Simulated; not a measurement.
# Sr2Ge2As: a trial structure relaxed, part 2 of 3

Where does this trial cell of Sr2Ge2As go when cell and atoms are let free?

DFT PBE, scalar-relativistic, plane waves, PAW. Earlier steps stand in the parts before.

## (3) Rough relaxation on the coarse mesh

input.yaml

```yaml
crystal:
  lattice:
    - [4.33827754, 0.0, 0.0]
    - [0.0, 4.33827754, 0.0]
    - [0.0, 0.0, 7.00190023]
  atoms:
    - { symbol: Sr, position: [0.5, 0.0, 0.07860045] }
    - { symbol: Sr, position: [0.0, 0.5, 0.07860045] }
    - { symbol: Ge, position: [0.5, 0.0, 0.469444] }
    - { symbol: Ge, position: [0.0, 0.5, 0.469444] }
    - { symbol: As, position: [0.5, 0.5, 0.24895841] }
basis:
  ecutwfc: 420
kpoints:
  mp_grid: { grid: [4, 4, 4] }
hamiltonian:
  xc: pbe
scf:
  occupations: { method: gaussian, width: 0.1 }
  lower_state_search: "off"
output:
  forces: true
  stress: true
  eigenvalues: true
relax:
  adjacent_minimum: "off"
  f_tol: 0.04
  max_steps: 70
  cell: { stress_tol: 0.4 }
```

On the command line:

```sh
dft run input.yaml --threads 1 --pin off --max-ram 2560MiB --backend cpu --events-out ev --progress --plain --runs-dir out
```

The log of the run:

```text
Warning: RAYON_NUM_THREADS=1 ignored (pool sized by the plan → 1); use --threads N
Engine: dft, x86_64-unknown-linux-gnu
Pseudopotentials: kind: paw
Pseudopotential: Sr, paw, valence charge 10, recommended cutoff 420 eV (normal), Sr.paw
Pseudopotential: Ge, paw, valence charge 14, recommended cutoff 420 eV (normal), Ge.paw
Pseudopotential: As, paw, valence charge 15, recommended cutoff 420 eV (normal), As.paw
Functional definition: PBE
  parameter kappa = 0.804
  parameter beta = 0.06672455060314922
  exchange = pbe_x(kappa = kappa, mu = beta*pi^2/3)
  correlation = pbe_c(beta = beta)
Crystal: 5 atoms, lattice volume = 131.780 Å³
Basis set: ecut = 420 eV, 2583 PW (Γ), exchange–correlation on 60×60×96 points (8 copies of the dense FFT grid, shifted against one another)
Bands: 38, of which v1, the nominal top of the filled ones, is band 32 counted from 1 (31 counted from 0)
Symmetry: 8 space group operations
Space group: P4mm (ITA 99), of the structure as read, at distance tolerance 5.1e-5 Å
k-points: 18 of 64 (time reversal used)
Non-local potential: Sr, projectors of the file, l = 0: 3, l = 1: 2, l = 2: 2
Non-local potential: Ge, projectors of the file, l = 0: 2, l = 1: 2, l = 2: 3, l = 3: 1
Non-local potential: As, projectors of the file, l = 0: 2, l = 1: 2, l = 2: 3, l = 3: 1
PAW form: soft (Blöchl's): semilocal exchange-correlation on the pseudo side does not see the compensation charge
PAW one-centre angular grid: Sr, 110 points (default); XC on 64 Gauss nodes
PAW one-centre angular grid: Ge, 590 points (default); XC on 64 Gauss nodes
PAW one-centre angular grid: As, 590 points (default); XC on 64 Gauss nodes
Initial density: superposition of atomic densities (neutral atoms: chi_scale 0, normalization atom), corrected by the library's trained network
Initial wavefunctions: pseudopotential atomic-orbital guess
Functional: x = pbe(κ = 0.804, μ = 0.2195149727645171), c = pbe(β = 0.06672455060314922)
SCF iter   1: F=—  HF=-20527.522223 eV  |F-HF|=—  |Δ(HF+E_count)|=         —  Δρ=6.30e-3  dr2=1.52e-1  ethr=1.77e-3  ⟨swp⟩=8.8  Hψ=3387  notcnv=0
preconditioner: auto → LDOS  [metal: Δε(μ)=0.069 eV  Ē_g=6.462 eV  σ=0.100 eV  W_gap=0.34  n_scr=36 (ndim 8)  ℏωp=13.3 eV  f_vac=0.086  D(μ)=7.81/eV (n_scr^D=74)  β→1.0]
SCF iter   2: F=—  HF=-20527.492456 eV  |F-HF|=—  |Δ(HF+E_count)|=   2.98e-2  Δρ=3.10e-3  dr2=2.16e-2  ethr=2.41e-4  ⟨swp⟩=2.0  Hψ=1061  notcnv=0  defer=19
SCF iter   3: F=—  HF=-20527.495099 eV  |F-HF|=—  |Δ(HF+E_count)|=   2.64e-3  Δρ=1.41e-3  dr2=4.38e-3  ethr=3.43e-5  ⟨swp⟩=2.0  Hψ=1278  notcnv=0  defer=19
SCF iter   4: F=—  HF=-20527.495082 eV  |F-HF|=—  |Δ(HF+E_count)|=   1.64e-5  Δρ=7.27e-4  dr2=1.70e-3  ethr=6.96e-6  ⟨swp⟩=2.1  Hψ=1230  notcnv=0  defer=19
SCF iter   5: F=—  HF=-20527.495229 eV  |F-HF|=—  |Δ(HF+E_count)|=   1.47e-4  Δρ=4.15e-4  dr2=5.40e-4  ethr=2.70e-6  ⟨swp⟩=2.0  Hψ=1171  notcnv=0  defer=19
SCF iter   6: F=—  HF=-20527.495281 eV  |F-HF|=—  |Δ(HF+E_count)|=   5.19e-5  Δρ=1.46e-4  dr2=1.09e-4  ethr=8.57e-7  ⟨swp⟩=2.6  Hψ=1234  notcnv=0  defer=19
SCF iter   7: F=—  HF=-20527.495274 eV  |F-HF|=—  |Δ(HF+E_count)|=   7.00e-6  Δρ=5.67e-5  dr2=1.06e-5  ethr=1.73e-7  ⟨swp⟩=2.2  Hψ=1102  notcnv=0  defer=19
SCF iter   8: F=—  HF=-20527.495308 eV  |F-HF|=—  |Δ(HF+E_count)|=   3.47e-5  Δρ=2.62e-5  dr2=1.14e-6  ethr=1.69e-8  ⟨swp⟩=2.3  Hψ=890  notcnv=0  defer=16
SCF iter   9: F=—  HF=-20527.495309 eV  |F-HF|=—  |Δ(HF+E_count)|=   6.81e-7  Δρ=1.25e-5  dr2=2.02e-7  ethr=1.81e-9  ⟨swp⟩=2.0  Hψ=1141  notcnv=0  defer=16
SCF iter  10: F=-20527.495309 eV  HF=-20527.495309 eV  |F-HF|=2.37e-8  |Δ(HF+E_count)|=   2.72e-8  Δρ=5.07e-6  dr2=3.05e-8  ethr=1.59e-10  ⟨swp⟩=9.0  Hψ=3042  notcnv=0
SCF 1 converged in 10 iterations: F = -20527.495309 eV  dr2 = 3.05e-8
relax step   1: F+E_penalty+E_count = -20527.49530914 eV  Δ(F+E_penalty+E_count) = +0.000e0 eV  max|allowed force component| = 7.183e0 eV/Å  Δτ_max = 0.0000 Å  P = +25.118 GPa  Ω = 131.780 Å³  (10 SCF iters, dr2 threshold 1.00e-7 eV, accepted)
Crystal: 5 atoms, lattice volume = 143.179 Å³
Basis set: ecut = 420 eV, 2791 PW (Γ), exchange–correlation on 60×60×96 points (8 copies of the dense FFT grid, shifted against one another)
Initial density: handed on by an earlier stage of this run
Initial wavefunctions: those handed on with the density
SCF iter   1: F=—  HF=-20532.071677 eV  |F-HF|=—  |Δ(HF+E_count)|=         —  Δρ=1.93e-2  dr2=3.22e0  ethr=3.10e-3  ⟨swp⟩=7.8  Hψ=2972  notcnv=0
preconditioner: auto → LDOS  [metal: Δε(μ)=0.047 eV  Ē_g=6.157 eV  σ=0.100 eV  W_gap=0.26  n_scr=36 (ndim 8)  ℏωp=12.8 eV  f_vac=0.035  D(μ)=4.57/eV (n_scr^D=36)  β→1.0]
SCF iter   2: F=—  HF=-20531.521551 eV  |F-HF|=—  |Δ(HF+E_count)|=   5.50e-1  Δρ=1.08e-2  dr2=2.39e-1  ethr=3.10e-3  ⟨swp⟩=3.1  Hψ=1238  notcnv=0  defer=20
SCF iter   3: F=—  HF=-20531.517230 eV  |F-HF|=—  |Δ(HF+E_count)|=   4.32e-3  Δρ=3.94e-3  dr2=9.23e-2  ethr=3.79e-4  ⟨swp⟩=3.3  Hψ=1490  notcnv=0  defer=18
SCF iter   4: F=—  HF=-20531.503520 eV  |F-HF|=—  |Δ(HF+E_count)|=   1.37e-2  Δρ=1.49e-3  dr2=1.73e-2  ethr=1.47e-4  ⟨swp⟩=2.2  Hψ=818  notcnv=0  defer=18
SCF iter   5: F=—  HF=-20531.500958 eV  |F-HF|=—  |Δ(HF+E_count)|=   2.56e-3  Δρ=4.67e-4  dr2=1.32e-3  ethr=2.74e-5  ⟨swp⟩=2.0  Hψ=1030  notcnv=0  defer=18
SCF iter   6: F=—  HF=-20531.500564 eV  |F-HF|=—  |Δ(HF+E_count)|=   3.93e-4  Δρ=1.26e-4  dr2=4.32e-5  ethr=2.09e-6  ⟨swp⟩=2.0  Hψ=1233  notcnv=0  defer=18
SCF iter   7: F=—  HF=-20531.500637 eV  |F-HF|=—  |Δ(HF+E_count)|=   7.28e-5  Δρ=4.61e-5  dr2=3.93e-6  ethr=6.86e-8  ⟨swp⟩=2.1  Hψ=860  notcnv=0  defer=18
SCF iter   8: F=—  HF=-20531.500639 eV  |F-HF|=—  |Δ(HF+E_count)|=   1.43e-6  Δρ=1.62e-5  dr2=6.42e-7  ethr=7.94e-10  ⟨swp⟩=12.9  Hψ=3634  notcnv=0
SCF iter   9: F=-20531.500639 eV  HF=-20531.500639 eV  |F-HF|=3.97e-9  |Δ(HF+E_count)|=   9.18e-8  Δρ=4.75e-6  dr2=5.07e-8  ethr=7.94e-10  ⟨swp⟩=5.6  Hψ=2749  notcnv=0
SCF 2 converged in 9 iterations: F = -20531.500639 eV  dr2 = 5.07e-8
relax step   2: F+E_penalty+E_count = -20531.50063882 eV  Δ(F+E_penalty+E_count) = -4.005e0 eV  max|allowed force component| = 2.498e0 eV/Å  Δτ_max = 0.1949 Å  P = +9.834 GPa  Ω = 143.179 Å³  energy of the carried Pulay correction = -1.145e-3 eV  (9 SCF iters, dr2 threshold 5.00e-7 eV, accepted)
Crystal: 5 atoms, lattice volume = 149.234 Å³
Basis set: ecut = 420 eV, 2895 PW (Γ), exchange–correlation on 60×60×96 points (8 copies of the dense FFT grid, shifted against one another)
iter 1 solved again at ethr=1.69e-3 eV; its pass at ethr=3.10e-3 eV (dr2=1.06e0 eV) is discarded
SCF iter   1: F=—  HF=-20533.079625 eV  |F-HF|=—  |Δ(HF+E_count)|=         —  Δρ=1.21e-2  dr2=1.06e0  ethr=1.69e-3  ⟨swp⟩=1.0  Hψ=4438  notcnv=0
preconditioner: auto → Kerker (q_TF=auto, 2.363 Å⁻¹)  [metal: Δε(μ)=0.062 eV  Ē_g=6.167 eV  σ=0.100 eV  W_gap=0.32  n_scr=36 (ndim 8)  ℏωp=12.5 eV  f_vac=0.001  D(μ)=6.23/eV (n_scr^D=48)]
SCF iter   2: F=—  HF=-20532.961005 eV  |F-HF|=—  |Δ(HF+E_count)|=   1.19e-1  Δρ=6.97e-3  dr2=3.51e-1  ethr=1.69e-3  ⟨swp⟩=1.1  Hψ=686  notcnv=0
SCF iter   3: F=—  HF=-20532.899813 eV  |F-HF|=—  |Δ(HF+E_count)|=   6.12e-2  Δρ=2.05e-3  dr2=2.83e-2  ethr=5.58e-4  ⟨swp⟩=2.9  Hψ=1324  notcnv=0  defer=1
SCF iter   4: F=—  HF=-20532.893678 eV  |F-HF|=—  |Δ(HF+E_count)|=   6.14e-3  Δρ=1.20e-3  dr2=7.91e-3  ethr=4.50e-5  ⟨swp⟩=2.0  Hψ=1233  notcnv=0  defer=2
SCF iter   5: F=—  HF=-20532.891489 eV  |F-HF|=—  |Δ(HF+E_count)|=   2.19e-3  Δρ=4.67e-4  dr2=8.57e-4  ethr=1.26e-5  ⟨swp⟩=2.0  Hψ=1220  notcnv=0  defer=2
SCF iter   6: F=—  HF=-20532.891479 eV  |F-HF|=—  |Δ(HF+E_count)|=   1.01e-5  Δρ=1.87e-4  dr2=9.51e-5  ethr=1.36e-6  ⟨swp⟩=2.0  Hψ=1215  notcnv=0  defer=2
SCF iter   7: F=—  HF=-20532.891648 eV  |F-HF|=—  |Δ(HF+E_count)|=   1.69e-4  Δρ=5.57e-5  dr2=8.78e-6  ethr=1.51e-7  ⟨swp⟩=2.0  Hψ=970  notcnv=0  defer=2
SCF iter   8: F=—  HF=-20532.891650 eV  |F-HF|=—  |Δ(HF+E_count)|=   1.53e-6  Δρ=1.96e-5  dr2=9.32e-7  ethr=1.39e-8  ⟨swp⟩=2.0  Hψ=1148  notcnv=0  defer=2
SCF iter   9: F=-20532.891650 eV  HF=-20532.891650 eV  |F-HF|=4.71e-7  |Δ(HF+E_count)|=   2.63e-7  Δρ=1.04e-5  dr2=2.97e-7  ethr=7.94e-10  ⟨swp⟩=9.6  Hψ=3600  notcnv=0
SCF 3 converged in 9 iterations: F = -20532.891650 eV  dr2 = 2.97e-7
relax step   3: F+E_penalty+E_count = -20532.89164957 eV  Δ(F+E_penalty+E_count) = -1.391e0 eV  max|allowed force component| = 1.389e0 eV/Å  Δτ_max = 0.1392 Å  P = +4.348 GPa  Ω = 149.234 Å³  energy of the carried Pulay correction = -1.715e-3 eV  (9 SCF iters, dr2 threshold 5.00e-7 eV, accepted)
[... from here on, the SCF cycles and remarks between the steps are left out ...]
relax step   4: F+E_penalty+E_count = -20533.58206150 eV  Δ(F+E_penalty+E_count) = -6.904e-1 eV  max|allowed force component| = 9.851e-1 eV/Å  Δτ_max = 0.1054 Å  P = +2.200 GPa  Ω = 152.299 Å³  energy of the carried Pulay correction = -1.995e-3 eV  (9 SCF iters, dr2 threshold 5.00e-7 eV, accepted)
relax step   5: F+E_penalty+E_count = -20533.84235159 eV  Δ(F+E_penalty+E_count) = -2.603e-1 eV  max|allowed force component| = 4.840e-1 eV/Å  Δτ_max = 0.1292 Å  P = +1.106 GPa  Ω = 157.337 Å³  energy of the carried Pulay correction = -2.441e-3 eV  (9 SCF iters, dr2 threshold 5.00e-7 eV, accepted)
relax step   6: F+E_penalty+E_count = -20533.87647396 eV  Δ(F+E_penalty+E_count) = -3.412e-2 eV  max|allowed force component| = 2.321e-1 eV/Å  Δτ_max = 0.0375 Å  P = +0.183 GPa  Ω = 161.153 Å³  energy of the carried Pulay correction = -2.770e-3 eV  (7 SCF iters, dr2 threshold 5.00e-7 eV, accepted)
relax step   7: F+E_penalty+E_count = -20533.88801842 eV  Δ(F+E_penalty+E_count) = -1.154e-2 eV  max|allowed force component| = 7.747e-2 eV/Å  Δτ_max = 0.0630 Å  P = -0.080 GPa  Ω = 161.463 Å³  energy of the carried Pulay correction = -2.796e-3 eV  (8 SCF iters, dr2 threshold 5.00e-7 eV, accepted)
relax step   8: F+E_penalty+E_count = -20533.88956452 eV  Δ(F+E_penalty+E_count) = -1.546e-3 eV  max|allowed force component| = 2.904e-3 eV/Å  Δτ_max = 0.0136 Å  P = -0.001 GPa  Ω = 161.295 Å³  energy of the carried Pulay correction = -2.782e-3 eV  (6 SCF iters, dr2 threshold 3.75e-7 eV, accepted)
relax step   9: F+E_penalty+E_count = -20533.95863848 eV  Δ(F+E_penalty+E_count) = -6.907e-2 eV  max|allowed force component| = 3.370e-3 eV/Å  Δτ_max = 0.0000 Å  P = +0.716 GPa  Ω = 161.295 Å³  stress off target by 1.04e0 GPa  SCF on the basis re-selected at this cell (its energy is not comparable with the rows above)  (10 SCF iters)
relax step  10: F+E_penalty+E_count = -20533.97489932 eV  Δ(F+E_penalty+E_count) = -1.626e-2 eV  max|allowed force component| = 1.848e-2 eV/Å  Δτ_max = 0.0131 Å  P = +0.042 GPa  Ω = 165.856 Å³  energy of the carried Pulay correction = -3.884e-4 eV  (8 SCF iters, dr2 threshold 5.00e-7 eV, accepted)
iter 1 solved again at ethr=6.58e-7 eV; its pass at ethr=3.10e-3 eV (dr2=4.15e-4 eV) is discarded
SCF iter   1: F=—  HF=-20533.965177 eV  |F-HF|=—  |Δ(HF+E_count)|=         —  Δρ=6.11e-4  dr2=1.93e-5  ethr=6.58e-7  ⟨swp⟩=3.4  Hψ=5014  notcnv=0
preconditioner: auto → Kerker (q_TF=auto, 2.322 Å⁻¹)  [metal: Δε(μ)=0.046 eV  Ē_g=5.743 eV  σ=0.100 eV  W_gap=0.24  n_scr=28 (ndim 8)  ℏωp=11.9 eV  f_vac=0.000  D(μ)=3.75/eV (n_scr^D=28)]
SCF iter   2: F=—  HF=-20533.972785 eV  |F-HF|=—  |Δ(HF+E_count)|=   7.61e-3  Δρ=3.09e-4  dr2=3.47e-6  ethr=3.06e-8  ⟨swp⟩=2.9  Hψ=998  notcnv=0
SCF iter   3: F=—  HF=-20533.975164 eV  |F-HF|=—  |Δ(HF+E_count)|=   2.38e-3  Δρ=5.15e-5  dr2=4.44e-7  ethr=5.50e-9  ⟨swp⟩=2.3  Hψ=834  notcnv=0
SCF iter   4: F=—  HF=-20533.975228 eV  |F-HF|=—  |Δ(HF+E_count)|=   6.36e-5  Δρ=9.30e-6  dr2=1.49e-7  ethr=7.05e-10  ⟨swp⟩=2.0  Hψ=1215  notcnv=0
SCF iter   5: F=—  HF=-20533.975229 eV  |F-HF|=—  |Δ(HF+E_count)|=   5.70e-7  Δρ=4.21e-6  dr2=8.07e-8  ethr=2.36e-10  ⟨swp⟩=2.1  Hψ=973  notcnv=0
SCF iter   6: F=—  HF=-20533.975229 eV  |F-HF|=—  |Δ(HF+E_count)|=   5.40e-8  Δρ=1.27e-6  dr2=2.72e-9  ethr=5.08e-12  ⟨swp⟩=4.4  Hψ=3232  notcnv=0
SCF iter   7: F=-20533.975229 eV  HF=-20533.975229 eV  |F-HF|=5.68e-10  |Δ(HF+E_count)|=   1.76e-9  Δρ=4.45e-7  dr2=4.46e-10  ethr=4.31e-12  ⟨swp⟩=4.1  Hψ=2064  notcnv=0
SCF 11 converged in 7 iterations: F = -20533.975229 eV  dr2 = 4.46e-10
relax step  11: F+E_penalty+E_count = -20533.97522867 eV  Δ(F+E_penalty+E_count) = -3.293e-4 eV  max|allowed force component| = 1.845e-2 eV/Å  Δτ_max = 0.0000 Å  P = +0.038 GPa  Ω = 165.856 Å³  stress off target by 7.23e-2 GPa  SCF on the basis re-selected at this cell (its energy is not comparable with the rows above)  (7 SCF iters)
basis re-selected at this cell: Δ(F+E_penalty+E_count) = -3.293e-4 eV, ΔP = -0.004 GPa vs the last step (what re-selecting the basis moved, of the pressure what is left beyond the Pulay correction that the steps carried, after the strain that the cell walked since its last selection, with what the two solves' SCF thresholds leave and, on support functions, any second-order correction that the steps lacked; it is no measure of the basis error at this ecutwfc). This SCF's stress stands 7.23e-2 GPa from its target on what of the cell is left free (relax.cell.stress_tol is 4.00e-1 GPa) and its largest allowed force component is 1.85e-2 eV/Å (relax.f_tol is 4.00e-2 eV/Å): within both
SCF converged after 7 iterations
Free energy (F): -20533.975229 eV
Harris-Foulkes:  -20533.975229 eV  (|F-HF|=5.68e-10)
Internal energy: -20533.956474 eV  (E = F + TS)
E sigma→0 (E₀):  -20533.965851 eV
Entropy (-TS):   -0.018755 eV (-3.751 meV/atom)
Fermi energy:    6.802797 eV
--- Per-component energies (eV) ---
  E_band       = -848.733074
  E_kinetic    = 809.289275
  E_local      = -9396.387734  (includes V_loc(G=0)·N_el)
  E_nonlocal   = 562.735991
  E_hartree    = 4081.523867
  E_xc         = -573.742510
  E_vxc        = -527.863536  (∫ρ·V_xc dr)
  E_paw        = -11255.721365  (= ΣΔE_a)
  E_vpaw       = -459.555353  (= ΣTr[D̂ρ^β])
  E_aug_tail   = 0.000674  (compensation charges beyond the density's cutoff)
  E_ewald      = -4761.654671
  E_smearing   = -0.018755  (= −TS)
  E_closure    = -0.000000  (closes the sum)
  Σ components = -20533.975229   (vs F -20533.975229, Δ=0.00e0)
--- Forces (eV/Å), atoms counted from 1 ---
  atom   1  Sr    -0.00000000     0.00000000     0.00825547
  atom   2  Sr     0.00000000    -0.00000000     0.00825547
  atom   3  Ge    -0.00000000     0.00000000     0.00097612
  atom   4  Ge     0.00000000    -0.00000000     0.00097612
  atom   5  As     0.00000000     0.00000000    -0.01844700
  max |Σ_I F_I| component: 1.62e-5 eV/Å
--- Stress (GPa, compression-positive) ---
        0.072319       0.000000       0.000000
        0.000000       0.072319       0.000000
        0.000000       0.000000      -0.029646
  P = ⅓ Tr σ = 0.0383 GPa (0.383 kbar)
--- Band table (eV; the first three rows and the last of 18) ---
  k-point 0: bands = ["-29.3163", "-29.2442", "-28.7277", "-28.7231", "-28.6758", "-28.6758", "-28.6517", "-17.6822", "-17.6822", "-17.6720", "-17.6624", "-17.5893", "-17.5893", "-17.5842", "-17.5842", "-17.5692", "-17.5616", "-11.5980", "-11.5980", "-11.2936", "-11.1929", "-11.1929", "-11.1665", "-4.6649", "-0.1640", "-0.0450", "3.2187", "3.2187", "4.2750", "5.5720", "6.2886", "7.4699", "7.4699", "7.6352", "7.8276", "8.7940", "8.8487", "8.8487"]
  k-point 1: bands = ["-29.3163", "-29.2442", "-28.7277", "-28.7231", "-28.6758", "-28.6758", "-28.6517", "-17.6822", "-17.6822", "-17.6720", "-17.6624", "-17.5893", "-17.5893", "-17.5842", "-17.5842", "-17.5703", "-17.5627", "-11.5976", "-11.5976", "-11.2986", "-11.1927", "-11.1927", "-11.1674", "-4.6073", "-0.1992", "0.0739", "3.1555", "3.1555", "4.0884", "5.5741", "6.3033", "6.7987", "7.6438", "7.6438", "7.8507", "8.5829", "8.9260", "8.9260"]
  k-point 2: bands = ["-29.3162", "-29.2441", "-28.7277", "-28.7231", "-28.6758", "-28.6758", "-28.6517", "-17.6822", "-17.6822", "-17.6720", "-17.6624", "-17.5894", "-17.5894", "-17.5843", "-17.5843", "-17.5715", "-17.5639", "-11.5972", "-11.5972", "-11.3035", "-11.1925", "-11.1925", "-11.1683", "-4.5480", "-0.2388", "0.2035", "3.0960", "3.0960", "3.9973", "5.3065", "6.1721", "6.4730", "7.7375", "7.7375", "7.8746", "8.6259", "9.4529", "9.4529"]
  k-point 17: bands = ["-29.2797", "-29.2797", "-28.7280", "-28.7231", "-28.6754", "-28.6754", "-28.6517", "-17.6764", "-17.6764", "-17.6727", "-17.6727", "-17.5906", "-17.5882", "-17.5865", "-17.5822", "-17.5671", "-17.5671", "-11.6823", "-11.6643", "-11.2279", "-11.2279", "-11.1559", "-11.1414", "-3.8850", "-1.1106", "-1.1106", "3.9043", "4.2398", "4.2398", "4.3605", "7.6556", "7.6556", "7.7985", "7.8302", "8.7636", "8.7636", "8.8247", "9.6011"]
--- Relaxed structure (9 steps of the walk, 9 accepted, 2 SCFs on fresh bases) ---
  F+E_penalty+E_count = -20533.97522867 eV   max|allowed force component| = 1.845e-2 eV/Å   (the final SCF, on the basis selected at the relaxed cell)
  cell:  # Å, volume = 165.8555 Å³
    - [5.154361879698213, -1.641878277395566e-34, 1.3155549697631975e-32]
    - [0.0, 5.1543618796982145, 0.0]
    - [2.123281546750136e-32, 0.0, 6.242810888196768]
  atoms:
    - { symbol: Sr, position: [0.5, -6.770551564503883e-70, 0.005159710327423047] }
    - { symbol: Sr, position: [-5.8713687600393676e-33, 0.5, 0.005159710327423043] }
    - { symbol: Ge, position: [0.5, -6.571247594891495e-68, 0.5007824511251613] }
    - { symbol: Ge, position: [4.095058434356649e-33, 0.5, 0.5007824511251613] }
    - { symbol: As, position: [0.5, 0.5, 0.3331629870948311] }
```

Wall time 2.5 min (1 thread of Intel Xeon Platinum 8259CL at 2.50GHz (Skylake/Cascade Lake), shared host); peak memory 0.49 GiB.

Step by step:

| step | E - E(step 1) (eV/cell) | largest force component (eV/Å) | pressure (GPa) | volume (Å³) |
| --- | --- | --- | --- | --- |
| 1 | 0.0000 | 7.1829 | 25.12 | 131.78 |
| 2 | -4.0053 | 2.4984 | 9.83 | 143.18 |
| 3 | -5.3963 | 1.3889 | 4.35 | 149.23 |
| 4 | -6.0868 | 0.9851 | 2.20 | 152.30 |
| 5 | -6.3470 | 0.4840 | 1.11 | 157.34 |
| 6 | -6.3812 | 0.2321 | 0.18 | 161.15 |
| 7 | -6.3927 | 0.0775 | -0.08 | 161.46 |
| 8 | -6.3943 | 0.0029 | 0.00 | 161.30 |
| 9 | -6.4633 | 0.0034 | 0.72 | 161.30 |
| 10 | -6.4796 | 0.0185 | 0.04 | 165.86 |
| 11 | -6.4799 | 0.0185 | 0.04 | 165.86 |

Step 1 is the start. Steps 9, 11 each repeat the geometry before them on a plane-wave basis chosen anew, so the energy can jump there without any move.

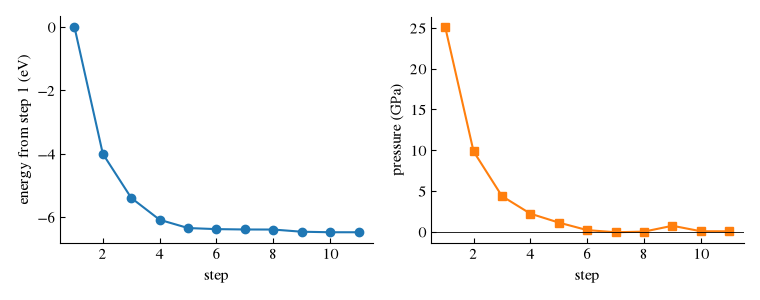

Energy and pressure along the relaxation.

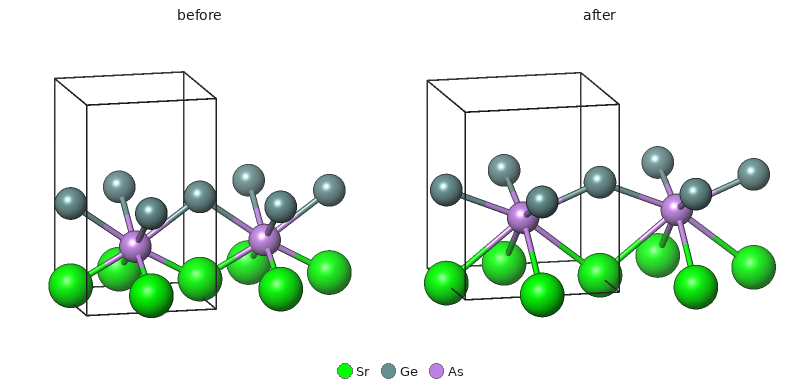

The structure before (left) and after (right) the relaxation, drawn at the same scale.

|  | before | after | change |
| --- | --- | --- | --- |
| a (Å) | 4.338 | 5.154 | +18.8 % |
| b (Å) | 4.338 | 5.154 | +18.8 % |
| c (Å) | 7.002 | 6.243 | -10.8 % |
| volume (Å³/atom) | 26.36 | 33.17 | +25.9 % |
| shortest distance (Å) | 2.475 | 2.782 | +12.4 % |
| space group (0.01 Å) | P4mm | P4mm | same |

The run keeps the 8 symmetry operations of the start, so it could not have lowered the symmetry.

(Continued in part 3 of 3.)
